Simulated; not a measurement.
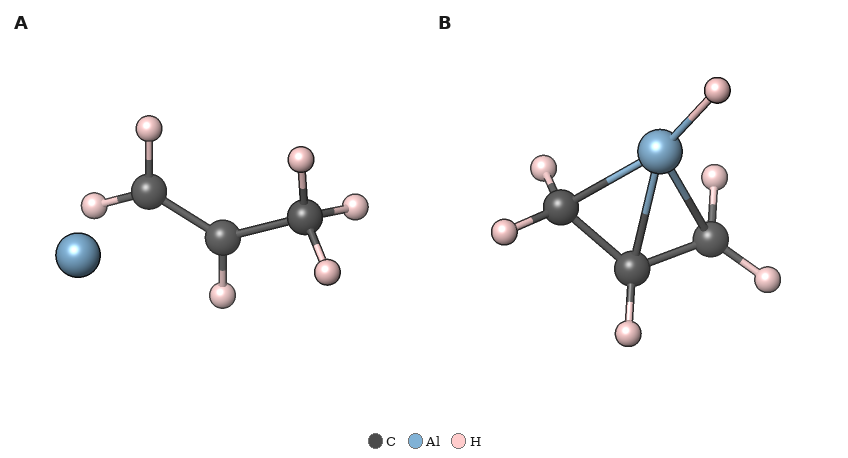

2 stationary structures of one formula. The species has charge +1 and is a spin singlet. Geometries: PBE0-D4/def2-TZVP. Electronic energies: RHF-CCSD(T) (frozen core)/def2-TZVPP, without zero-point energy. No frequency run is at hand to confirm each as a minimum. Each is one conformer, not always the lowest.

**Which structure is the most stable?**

A is lowest; B lies 14.6 kcal/mol above it.

Give E(B) − E(A) in kcal/mol at these levels too: PBE-D4/def2-TZVPP; PBE0-D4/def2-TZVP; r2SCAN-D4/def2-TZVPP; B3LYP-D4/def2-TZVPP; RHF-CCSD(T) (frozen core)/def2-TZVPP; ωB97M-V/def2-TZVPP; PBE0-D4/def2-TZVPP.

```csv
level,E(B) − E(A) (kcal/mol)
PBE-D4/def2-TZVPP,+14.4
PBE0-D4/def2-TZVP,+13.0
r2SCAN-D4/def2-TZVPP,+7.9
B3LYP-D4/def2-TZVPP,+18.9
RHF-CCSD(T) (frozen core)/def2-TZVPP,+14.6
ωB97M-V/def2-TZVPP,+16.2
PBE0-D4/def2-TZVPP,+13.0
```

Timing: 14 timed runs behind this (inputs of 10 atoms) needed 6 s to 2 min of wall time each (median 9.3 s), on 2 threads of Intel Xeon at 2.5 GHz. The hosts were shared with other jobs. The program was a development build.
